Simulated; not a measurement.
# Electrostatic potential of S/Fe(110)

A slab of S/Fe(110) between vacuum on both sides (RPBE, 7 × 7 k-points in the plane). The curve is the electrostatic potential energy of an electron, averaged over planes parallel to the surface; zero is the Fermi level.

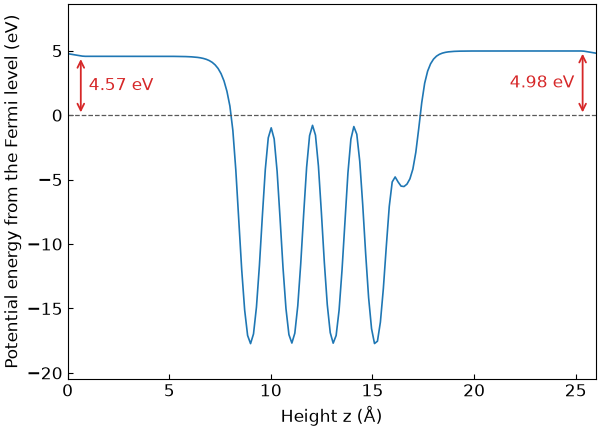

Away from the slab the potential is flat, and its height above the Fermi level is the work function: 4.98 eV on the upper face and 4.57 eV on the lower one. The difference of 0.41 eV is the step that the slab's dipole makes between its two sides. The kink at the cell's edge is the counter-step of the dipole correction. There is one S atom to 11.6 Å² of surface. S sits on the upper face alone. The lower face is bare. Near the atoms the curve depends on how their cores are smoothed; only its flat parts count here. With so few layers the work function can still change by about a tenth of an eV as the slab grows.

Values given without a source come from calculations.

Measured cost: 19 min on 4 threads of Arm Neoverse V1, shared host (relaxation of atoms and DOS, RPBE, spin-polarised, Fe8S, 18 atoms, k-mesh 7×7×1, cutoff 420 eV).
